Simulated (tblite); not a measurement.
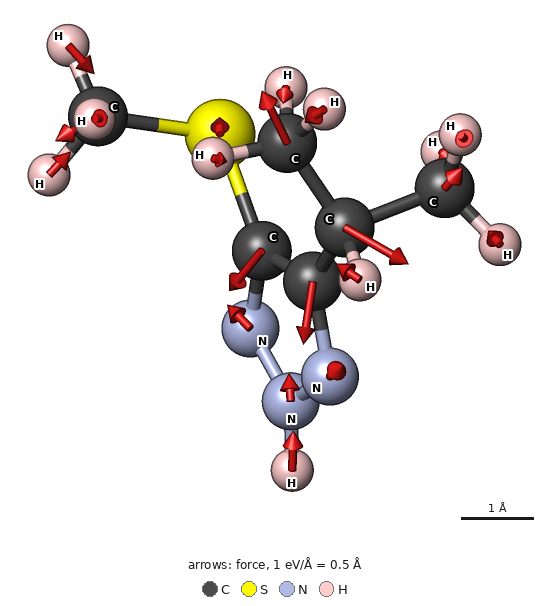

Starting geometry of C6H11N3S with the computed forces as red arrows. The picture is a ball-and-stick view, seen at a tilt.

All numbers below come from GFN2-xTB geometry optimisation, gas phase in tblite. 

### What follows when this structure is relaxed?

It isn't relaxed: the largest force vector, on a C atom, is 2.19 eV/Å. The final displacements have little in common with the starting forces (cosine between the two patterns 0.11). The largest moves after the best rigid fit, 2.04 Å, are those of H atoms. Largest moves by element: H 2.04 Å, N 1.07 Å, C 1.06 Å, S 0.92 Å. Some distances before and after: C–C 1.484 → 1.529 Å, C–C 1.380 → 1.419 Å, C–N 1.361 → 1.327 Å, C–H 1.118 → 1.085 Å. Among the angles between lasting bonds that change: C–S–C 110.7° → 99.4°, C–C–C 118.3° → 110.4°, C–C–H 103.2° → 109.4°. Groups turn about C–S by about 90°, C–C by about 25°. Over 136 geometry steps the energy falls by 0.875 eV.
